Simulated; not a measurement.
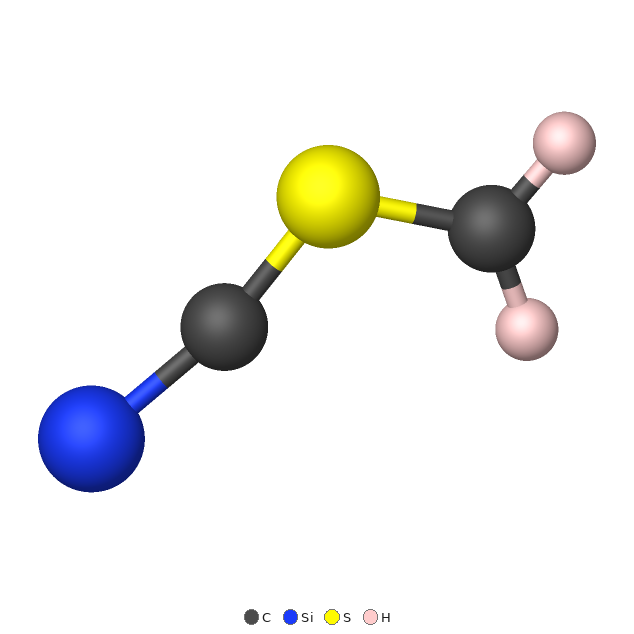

Rendered structure (ball-and-stick style).

The computed structure is the end point of a PBE0-D4/def2-TZVP optimisation. No frequency run is at hand to confirm it as a minimum.

What is the molecular formula?

Answer. C2H2SSi, 6 atoms: 2 carbon, 2 hydrogen, 1 sulfur and 1 silicon.

How many bonds of each kind are drawn?

Answer. 2 C–H, 2 C–S, 1 C–Si. Sticks follow a distance rule.

Give the symmetry (Schoenflies symbol).

Answer. Cs.

How many atoms are distinct by symmetry?

Answer. 6: 1 C, 1 Si, 1 C, 1 S, 1 H, 1 H.

The parts below concern this one geometry. Atoms keep their numbers from picture to picture.

### Geometry

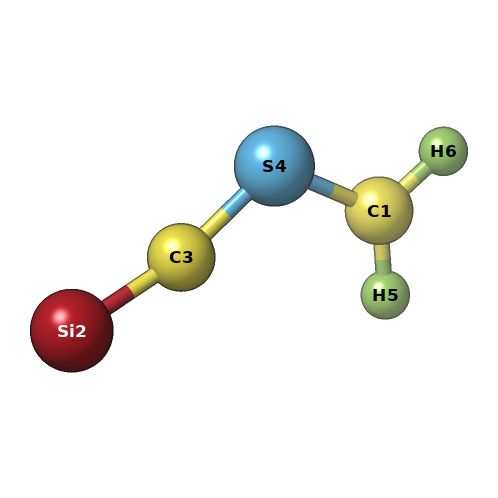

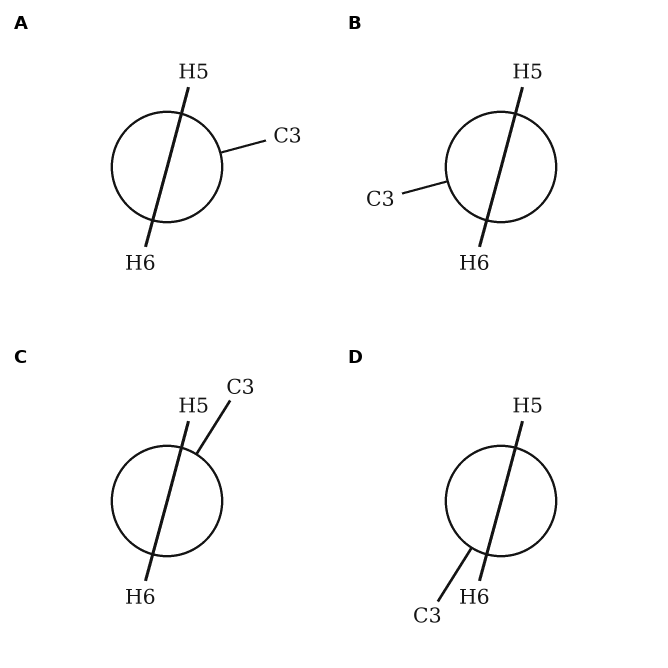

Atoms fade into the background with distance from the viewer. Bonds that would overlap in a projection are set slightly apart. No frequency run is at hand to confirm it as a minimum.

Which Newman projection shows the view along C1–S4, with C1 in front?

Answer. C. The torsion angle H5–C1–S4–C3 is 0°, synperiplanar (eclipsed).

### Dipole moment

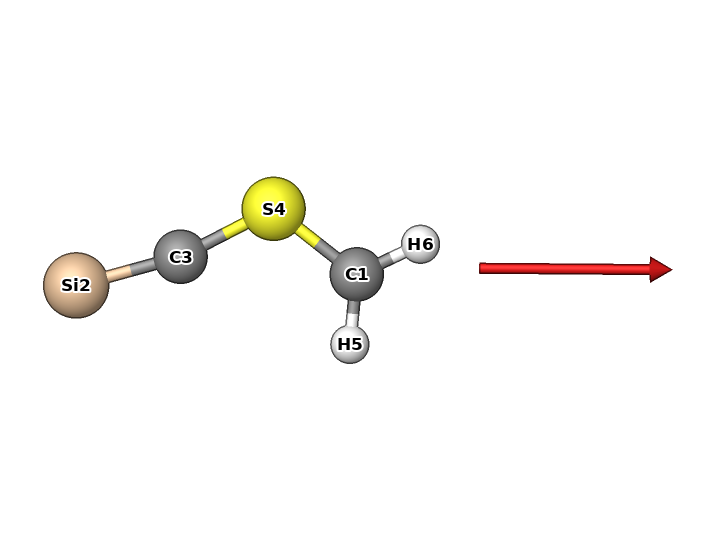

The arrow beside the molecule shows the direction of the dipole moment, from the negative to the positive end (its length means nothing). No frequency run is at hand to confirm it as a minimum. Method: RKS PBE0-D4/def2-TZVP.

Estimate the dipole moment.

Answer. 2.12 D; it points from the side of Si2 to the side of H6 (the outermost atoms at the two ends).

### Charges

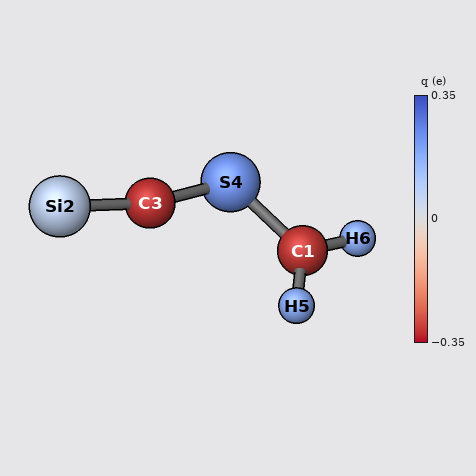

Atoms are coloured by their Mulliken charges. No frequency run is at hand to confirm it as a minimum. Properties computed with RKS PBE0-D4/def2-TZVP.

Give the Mulliken charges atom by atom.

```csv
atom,value (e)
C1,−0.31
Si2,0.06
C3,−0.31
S4,0.22
H5,0.17
H6,0.17
```

### Electronic properties

No frequency run is at hand to confirm it as a minimum. Level of theory: RKS PBE0-D4/def2-TZVPP.

Give the HOMO energy (Kohn–Sham orbital) at this level.

Answer. −6.44 eV.

What is the LUMO energy (Kohn–Sham orbital)?

Answer. −2.90 eV.

Mulliken values depend strongly on the basis set and can even reverse the polarity of a bond.

Wall time of the runs with 6 atoms in the input: PBE0-D4/def2-TZVPP, 2.7 s; PBE0-D4/def2-TZVP, 25 s. They ran on 2 threads of Arm Neoverse V1. Launch command: `dft run in.yaml --threads 2 --pin off --events-out ev --progress --plain --max-ram 4352MiB`. Each time covers all that its run computed. The hosts were shared with other jobs. The program was a development build.
